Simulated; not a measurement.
Structure (in its standard cell), coordinates from a relaxation with DFT, revPBE, plane waves (420 eV) with PAW, scalar-relativistic; the starting structure was generated, so it need not be a known form of this composition:

```
Re
1.0
     2.78407    0.00000    0.00000
    -1.39204    2.41108    0.00000
     0.00000    0.00000    8.97519
Re
4
Direct
  0.00000 0.00000 0.00000
  0.00000 0.00000 0.50000
  0.33333 0.66667 0.25000
  0.66667 0.33333 0.75000
```

Question: What does the kinematic electron diffraction pattern along [100] look like at 120 kV (B = 0.8 Å²)?

Answer: The spots form a rectangular net whose two shortest vectors correspond to d = 8.98 Å and 2.41 Å, 90.0° apart. They are 0 0 1 (itself extinct) and 0 1 0. The pattern has symmetry 2mm. A screw axis and a glide plane both extinguish reflections such as 0 0 1, 0 0 3, 0 0 5; reflections such as 0 3 -1, 0 3 1, 0 3 3 are allowed by the space group but vanish because the atoms sit on special positions; reflections such as 0 0 2, 0 0 6, 0 0 10 are allowed by the space group alone, but for these atoms absent or too weak to see.

Strongest reflections with d > 0.80 Å, one of each family (|F|² from tabulated Gaussian fits of the electron scattering factors, times a small damping for the curvature of the Ewald sphere):

| hkl | d (Å) | I (strongest = 100) |
| --- | --- | --- |
| 0 0 4 | 2.244 | 100 |
| 0 1 2 | 2.124 | 51 |
| 0 0 8 | 1.122 | 21 |
| 0 1 1 | 2.329 | 20 |
| 0 1 6 | 1.271 | 17 |
| 0 1 3 | 1.877 | 13 |

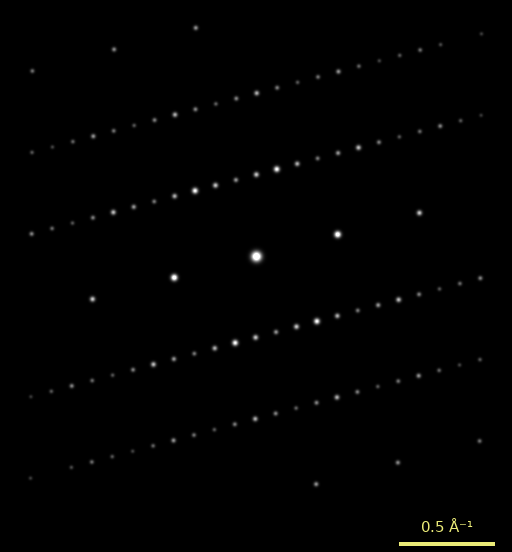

Calculated pattern, seen from the source side with [100] pointing towards the source.

The revPBE relaxation behind this (4 atoms in its input) took 21 s on 2 threads (processor not recorded). The program was a development build.
